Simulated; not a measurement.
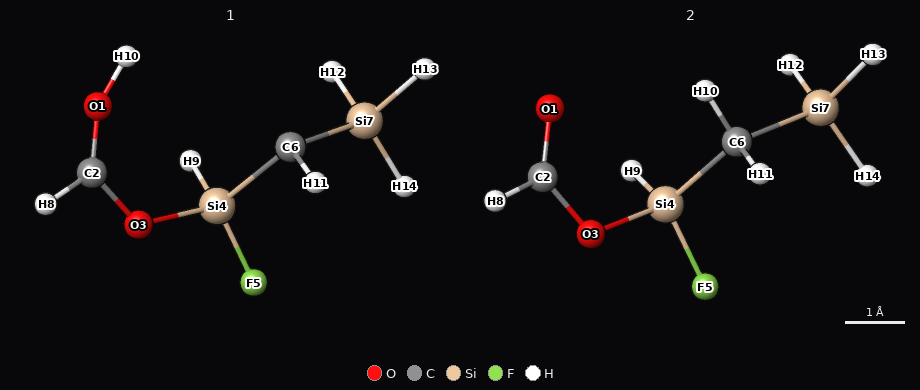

Two geometries of C₂H₇FO₂Si₂, drawn at one scale. One is the start of a relaxation, the other its converged end. The picture is a ball-and-stick view, seen at a tilt.

Computed with RKS PBE-D4/6-31G*. Set-up: no spin polarisation; force threshold 0.02 eV/Å; at most 50 steps.

Which of the two is the end point?

Structure 2 is the relaxed one. The run was meant to prepare an end point of a later path (hydrogen shift) calculation, from a guessed geometry; whether the relaxed structure still is that end point isn't judged here. Over 22 accepted moves (26 points after the start) the energy falls by 5.909 eV. The largest force component goes from 10 to 0.014 eV/Å. The line search rejected the trial steps at points 16, 20, 22, 25 of the run, counted from 0. H10 moves most after the best rigid fit: 2.13 Å. Largest moves by element: H 2.13 Å, O 0.31 Å, C 0.26 Å, Si 0.25 Å, F 0.19 Å. Some distances before and after: C6–H10 3.258 → 1.104 Å, O1–H10 0.990 → 2.692 Å, Si4–F5 1.532 → 1.619 Å, O1–C2 1.153 → 1.221 Å. New bonds form, among them: C6–H10 (3.26 → 1.10 Å). Bonds break, among them: O1–H10 (0.99 → 2.69 Å). Among the angles between lasting bonds that change: C2–O3–Si4 126.5° → 115.2°, Si4–C6–Si7 104.7° → 114.1°, O3–Si4–F5 109.6° → 101.2°. Cost: 53 s on 2 threads of Intel(R) Xeon(R) 6975P-C (Granite Rapids) (shared host), peak memory 0.3 GiB.
